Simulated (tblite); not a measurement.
**Geometry relaxation of C5H13N3Si (part 1 of 2)**

C5H13N3Si, computed with GFN2-xTB geometry optimisation, gas phase (tblite 0.8.0).

It belongs to a series of runs on one base structure; here: H on C replaced by propynyl.

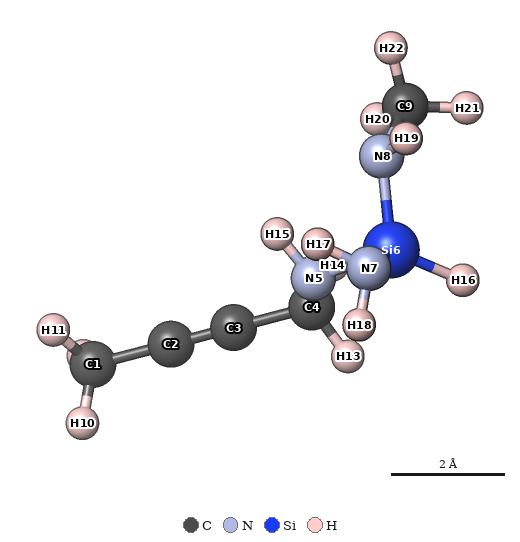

Fig. 1: The structure as given in the input (ball-and-stick view, seen at a tilt; atoms are numbered from 1 in the order of the input).

The input
```
{"job": {"kind": "relax", "xc": "GFN2-xTB", "basis": "xTB"}, "charge": 0, "multiplicity": 1}
C      3.718600    -2.655500     0.253600
C      2.330400    -2.174500     0.086500
C      1.216900    -1.789900    -0.035800
C     -0.171000    -1.294900    -0.212200
N     -0.160300    -0.023700    -0.885900
Si    -1.527600     0.849400    -1.279500
N     -1.012200     1.659400    -2.646800
N     -1.489500     2.107600    -0.172000
C     -2.041300     2.058600     1.168400
H      3.999700    -3.284500    -0.585400
H      4.404500    -1.813100     0.307000
H      3.812200    -3.244100     1.172600
H     -0.747500    -2.042300    -0.765100
H     -0.636000    -1.211600     0.780900
H      0.422200     0.621200    -0.353800
H     -2.780400     0.108100    -1.403500
H     -0.131300     2.101800    -2.394700
H     -0.759100     0.941100    -3.324100
H     -1.895300     2.905300    -0.657900
H     -1.578000     1.273300     1.774800
H     -3.133900     1.912200     1.159600
H     -1.851400     3.015400     1.675000
```

The first line tells a small driver script what to run in tblite; the rest is the geometry in Å.

Machine: 1 CPU thread, shared host.

Run as:
```bash
OMP_NUM_THREADS=1 python <driver script> task.json out
```

The program's output
```
step      E/eV     max force
  0    -755.98573    2.698
  1    -756.05003    6.172
  2    -756.23124    1.962
  3    -756.30924    0.536
  4    -756.35887    0.502
  5    -756.48095    0.971
  6    -756.53087    0.822
  7    -756.58787    0.757
  8    -756.62715    0.502
  9    -756.65720    0.531
 10    -756.68050    0.522
 11    -756.70552    0.296
 12    -756.72311    0.275
 13    -756.73452    0.214
 14    -756.74404    0.184
 15    -756.75329    0.177
 16    -756.76120    0.203
 17    -756.76708    0.174
 18    -756.77148    0.123
 19    -756.77533    0.121
 20    -756.77916    0.135
 21    -756.78270    0.124
 22    -756.78554    0.109
 23    -756.78787    0.095
 24    -756.79015    0.111
 25    -756.79245    0.131
 26    -756.79466    0.103
 27    -756.79647    0.076
 28    -756.79786    0.079
 29    -756.79921    0.094
 30    -756.80067    0.088
 31    -756.80215    0.081
 32    -756.80365    0.084
 33    -756.80509    0.087
 34    -756.80631    0.078
 35    -756.80723    0.072
 36    -756.80794    0.067
 37    -756.80863    0.060
 38    -756.80939    0.060
 39    -756.81011    0.063
 40    -756.81074    0.052
 41    -756.81141    0.071
 42    -756.81234    0.085
 43    -756.81351    0.079
 44    -756.81461    0.075
 45    -756.81551    0.068
 46    -756.81646    0.078
 47    -756.81769    0.096
 48    -756.81907    0.097
 49    -756.82010    0.071
 50    -756.82066    0.053
 51    -756.82108    0.051
 52    -756.82158    0.052
 53    -756.82213    0.057
 54    -756.82266    0.069
 55    -756.82311    0.049
 56    -756.82356    0.043
 57    -756.82406    0.042
 58    -756.82443    0.031
 59    -756.82460    0.023
 60    -756.82471    0.025
 61    -756.82482    0.023
 62    -756.82496    0.025
 63    -756.82514    0.035
 64    -756.82533    0.041
 65    -756.82550    0.034
 66    -756.82563    0.024
 67    -756.82575    0.023
 68    -756.82587    0.027
 69    -756.82601    0.026
 70    -756.82617    0.027
 71    -756.82635    0.028
 72    -756.82651    0.030
 73    -756.82666    0.031
 74    -756.82680    0.026
 75    -756.82693    0.028
 76    -756.82708    0.033
 77    -756.82724    0.035
 78    -756.82740    0.036
 79    -756.82756    0.024
 80    -756.82769    0.023
 81    -756.82778    0.022
 82    -756.82785    0.021
 83    -756.82793    0.018
 84    -756.82802    0.021
 85    -756.82811    0.021
 86    -756.82819    0.018
 87    -756.82829    0.020
 88    -756.82842    0.028
 89    -756.82859    0.029
 90    -756.82875    0.030
 91    -756.82887    0.028
 92    -756.82895    0.022
 93    -756.82903    0.019
 94    -756.82911    0.020
 95    -756.82921    0.023
 96    -756.82929    0.023
 97    -756.82939    0.022
 98    -756.82952    0.027
 99    -756.82969    0.029
100    -756.82985    0.025
101    -756.82997    0.026
102    -756.83007    0.028
103    -756.83018    0.027
104    -756.83031    0.030
105    -756.83044    0.052
106    -756.83048    0.115
107    -756.83058    0.016
108    -756.83061    0.018
109    -756.83066    0.025
110    -756.83071    0.020
111    -756.83081    0.024
112    -756.83092    0.026
113    -756.83101    0.024
114    -756.83110    0.025
115    -756.83123    0.029
116    -756.83145    0.037
117    -756.83176    0.044
118    -756.83208    0.046
119    -756.83237    0.035
120    -756.83267    0.048
121    -756.83303    0.053
122    -756.83344    0.050
123    -756.83381    0.054
124    -756.83414    0.040
125    -756.83436    0.034
126    -756.83457    0.033
127    -756.83477    0.035
128    -756.83496    0.029
129    -756.83510    0.029
130    -756.83527    0.030
131    -756.83546    0.028
132    -756.83567    0.035
133    -756.83590    0.041
134    -756.83617    0.041
135    -756.83651    0.065
136    -756.83689    0.050
137    -756.83740    0.057
138    -756.83794    0.070
139    -756.83898    0.093
140    -756.84027    0.102
141    -756.84234    0.105
142    -756.84314    0.105
143    -756.84543    0.075
144    -756.84694    0.139
145    -756.84881    0.159
146    -756.85097    0.099
147    -756.85369    0.164
148    -756.85681    0.174
149    -756.85890    0.188
150    -756.86161    0.177
151    -756.86318    0.093
152    -756.86481    0.106
153    -756.86631    0.132
154    -756.86748    0.089
155    -756.86858    0.079
156    -756.86956    0.107
157    -756.87047    0.080
158    -756.87156    0.078
159    -756.87302    0.104
160    -756.87410    0.103
161    -756.87517    0.074
162    -756.87595    0.096
163    -756.87700    0.134
164    -756.87832    0.207
165    -756.88028    0.087
166    -756.88169    0.102
167    -756.88337    0.102
168    -756.88551    0.107
169    -756.88688    0.107
170    -756.88747    0.129
171    -756.88861    0.106
172    -756.88921    0.085
173    -756.88990    0.064
174    -756.89057    0.065
175    -756.89109    0.068
176    -756.89165    0.047
177    -756.89218    0.076
178    -756.89277    0.121
179    -756.89360    0.156
180    -756.89467    0.162
181    -756.89609    0.129
182    -756.89807    0.112
183    -756.90101    0.141
184    -756.90492    0.257
185    -756.90653    0.222
186    -756.90984    0.430
187    -756.91291    0.172
188    -756.91448    0.110
189    -756.91555    0.080
190    -756.91646    0.079
191    -756.91688    0.042
192    -756.91725    0.067
193    -756.91764    0.041
194    -756.91799    0.042
195    -756.91822    0.050
196    -756.91845    0.031
197    -756.91868    0.040
198    -756.91896    0.047
199    -756.91917    0.035
200    -756.91939    0.043
201    -756.91966    0.044
202    -756.92003    0.065
203    -756.92046    0.050
204    -756.92092    0.043
205    -756.92130    0.047
206    -756.92170    0.050
207    -756.92213    0.064
208    -756.92250    0.055
209    -756.92280    0.048
210    -756.92307    0.038
211    -756.92332    0.033
212    -756.92354    0.042
213    -756.92370    0.052
214    -756.92388    0.053
215    -756.92409    0.044
216    -756.92438    0.049
217    -756.92473    0.042
218    -756.92494    0.039
219    -756.92508    0.033
220    -756.92521    0.025
221    -756.92532    0.015
222    -756.92538    0.013
223    -756.92541    0.012
224    -756.92544    0.013
225    -756.92548    0.013
226    -756.92553    0.015
227    -756.92557    0.016
228    -756.92563    0.017
229    -756.92570    0.019
230    -756.92581    0.021
231    -756.92596    0.026
232    -756.92610    0.022
233    -756.92621    0.020
234    -756.92629    0.022
235    -756.92635    0.024
236    -756.92644    0.020
237    -756.92654    0.023
238    -756.92667    0.030
239    -756.92682    0.031
240    -756.92698    0.046
241    -756.92716    0.051
242    -756.92734    0.042
243    -756.92748    0.028
244    -756.92750    0.072
245    -756.92763    0.021
246    -756.92769    0.013
247    -756.92778    0.017
248    -756.92784    0.019
249    -756.92791    0.018
250    -756.92797    0.015
251    -756.92802    0.014
252    -756.92806    0.016
253    -756.92810    0.014
254    -756.92814    0.015
255    -756.92819    0.014
256    -756.92824    0.012
257    -756.92830    0.013
258    -756.92834    0.011
259    -756.92837    0.019
260    -756.92840    0.010
```

Trajectory as extended XYZ (Å, eV, eV/Å), 10 of the 261 frames kept, from step=0 to step=260
```
22
Properties=species:S:1:pos:R:3:forces:R:3 step=0 energy=-755.98573
C     3.7186   -2.6555    0.2536   -0.7830   0.1820   0.1090
C     2.3304   -2.1745    0.0865    2.4550  -0.8230   0.3100
C     1.2169   -1.7899   -0.0358   -2.3180   0.6030  -0.2700
C    -0.1710   -1.2949   -0.2122    0.9810  -0.6180   0.5220
N    -0.1603   -0.0237   -0.8859    1.6930  -1.5310   0.9530
Si   -1.5276    0.8494   -1.2795   -2.2860  -1.3440   0.4950
N    -1.0122    1.6594   -2.6468    0.8780   0.6430  -2.4410
N    -1.4895    2.1076   -0.1720   -0.8860   1.9500   1.2590
C    -2.0413    2.0586    1.1684   -0.1700   0.3550   0.2000
H     3.9997   -3.2845   -0.5854   -0.0440  -0.0300  -0.1140
H     4.4045   -1.8131    0.3070   -0.0430   0.0670  -0.0010
H     3.8122   -3.2441    1.1726   -0.1170   0.1410  -0.1350
H    -0.7475   -2.0423   -0.7651    0.0500   0.1710  -0.2190
H    -0.6360   -1.2116    0.7809    0.0400  -0.1220   0.1850
H     0.4222    0.6212   -0.3538    0.3340  -0.3170  -0.0610
H    -2.7804    0.1081   -1.4035    0.0820  -0.0770  -0.1620
H    -0.1313    2.1018   -2.3947   -0.1610   0.2510  -0.4120
H    -0.7591    0.9411   -3.3241   -0.1140   0.5580  -0.2650
H    -1.8953    2.9053   -0.6579    0.2080   0.2130   0.3980
H    -1.5780    1.2733    1.7748   -0.0550   0.0250  -0.3650
H    -3.1339    1.9122    1.1596    0.2260  -0.1180   0.0920
H    -1.8514    3.0154    1.6750    0.0290  -0.1760  -0.0780
22
Properties=species:S:1:pos:R:3:forces:R:3 step=29 energy=-756.79921
C     3.7085   -2.6748    0.2525   -0.0050  -0.0110   0.0000
C     2.3277   -2.2617    0.1273   -0.0390   0.0100  -0.0030
C     1.1731   -1.9535    0.0263    0.0120   0.0210   0.0300
C    -0.1654   -1.3970   -0.0693   -0.0140   0.0180  -0.0170
N    -0.0933   -0.0474   -0.5951    0.0030  -0.0010   0.0200
Si   -1.3672    0.9141   -1.2447   -0.0270  -0.0750  -0.0450
N    -1.0315    1.6816   -2.7566   -0.0090   0.0260  -0.0080
N    -1.6370    2.2600   -0.1960   -0.0030  -0.0010  -0.0510
C    -2.0779    2.1048    1.1671   -0.0030  -0.0320   0.0010
H     3.9986   -3.2858   -0.6015    0.0130  -0.0110   0.0020
H     4.3496   -1.7938    0.2925    0.0100  -0.0200  -0.0010
H     3.8429   -3.2517    1.1672    0.0180  -0.0110  -0.0070
H    -0.7773   -2.0062   -0.7416   -0.0130   0.0240  -0.0180
H    -0.6329   -1.4339    0.9319    0.0280   0.0290  -0.0090
H     0.7128    0.4424   -0.2357   -0.0110   0.0130   0.0510
H    -2.4907    0.0165   -1.5277   -0.0020  -0.0320   0.0420
H    -0.3218    2.3951   -2.7591    0.0050   0.0320  -0.0360
H    -0.8978    1.0762   -3.5493    0.0320   0.0180   0.0230
H    -2.0719    3.0620   -0.6247    0.0110   0.0450  -0.0460
H    -1.5705    1.2493    1.6023    0.0440  -0.0670   0.0400
H    -3.1563    1.9332    1.2392   -0.0760  -0.0160   0.0530
H    -1.8321    2.9900    1.7569    0.0280   0.0400  -0.0200
22
Properties=species:S:1:pos:R:3:forces:R:3 step=58 energy=-756.82443
C     3.7061   -2.7414    0.2396    0.0010  -0.0030   0.0010
C     2.3483   -2.2533    0.1306   -0.0150   0.0000  -0.0070
C     1.2105   -1.8868    0.0388   -0.0210   0.0030  -0.0050
C    -0.1302   -1.3298   -0.0409   -0.0040   0.0170  -0.0040
N    -0.0918    0.0401   -0.5071    0.0050   0.0090  -0.0140
Si   -1.3723    0.8979   -1.2811    0.0140   0.0060  -0.0020
N    -1.0483    1.6644   -2.7958    0.0240   0.0100   0.0160
N    -1.7256    2.2352   -0.2522   -0.0060   0.0060  -0.0080
C    -2.0554    2.0835    1.1422   -0.0080   0.0060   0.0050
H     3.9535   -3.3631   -0.6197    0.0030  -0.0160  -0.0200
H     4.3998   -1.9027    0.2790    0.0130   0.0210  -0.0020
H     3.8170   -3.3322    1.1479    0.0070  -0.0200   0.0200
H    -0.7340   -1.9127   -0.7426    0.0110  -0.0070   0.0130
H    -0.5981   -1.4114    0.9579    0.0120  -0.0090  -0.0180
H     0.5899    0.5860    0.0002   -0.0060  -0.0180   0.0010
H    -2.4328   -0.0710   -1.5764    0.0070  -0.0090   0.0170
H    -0.4972    2.5075   -2.7900   -0.0090  -0.0140   0.0070
H    -0.7460    1.0761   -3.5534    0.0020  -0.0100   0.0040
H    -2.2094    3.0159   -0.6663   -0.0200   0.0110  -0.0190
H    -1.5115    1.2304    1.5417    0.0100   0.0020  -0.0040
H    -3.1249    1.9109    1.3103   -0.0070   0.0070   0.0070
H    -1.7580    2.9758    1.6992   -0.0160   0.0070   0.0120
22
Properties=species:S:1:pos:R:3:forces:R:3 step=87 energy=-756.82829
C     3.7117   -2.7750    0.2172    0.0050   0.0020  -0.0060
C     2.3594   -2.2695    0.1101    0.0060   0.0040   0.0000
C     1.2292   -1.8795    0.0214    0.0160  -0.0020   0.0090
C    -0.1100   -1.3190   -0.0438    0.0000  -0.0070   0.0060
N    -0.0821    0.0619   -0.4744    0.0130  -0.0030  -0.0050
Si   -1.3665    0.9011   -1.2589    0.0020  -0.0020  -0.0090
N    -1.0211    1.6463   -2.7793    0.0080   0.0060  -0.0080
N    -1.7739    2.2453   -0.2591   -0.0030   0.0040  -0.0130
C    -2.0908    2.1227    1.1419    0.0000   0.0010  -0.0170
H     3.9505   -3.3992   -0.6437   -0.0040  -0.0050   0.0070
H     4.4155   -1.9434    0.2549   -0.0010  -0.0070   0.0030
H     3.8162   -3.3677    1.1264    0.0060   0.0030  -0.0170
H    -0.7096   -1.8894   -0.7585   -0.0140   0.0010  -0.0010
H    -0.5763   -1.4288    0.9518   -0.0020  -0.0060   0.0140
H     0.6011    0.6008    0.0372   -0.0170  -0.0060   0.0070
H    -2.4047   -0.0943   -1.5502    0.0070   0.0070   0.0040
H    -0.5016    2.5091   -2.7768   -0.0100  -0.0140   0.0050
H    -0.6730    1.0499   -3.5112   -0.0070   0.0130   0.0130
H    -2.2963    2.9872   -0.6982    0.0010   0.0110   0.0100
H    -1.5026    1.3091    1.5614   -0.0050   0.0130   0.0090
H    -3.1503    1.9060    1.3245    0.0050  -0.0040  -0.0110
H    -1.8351    3.0460    1.6691   -0.0040  -0.0070   0.0000
```

The GFN2-xTB geometry optimisation behind this (22 atoms in its input) needed 2.5 s of wall time on one thread of Arm Neoverse V1, with a peak memory of 0.18 GiB. The machine was shared with other jobs.
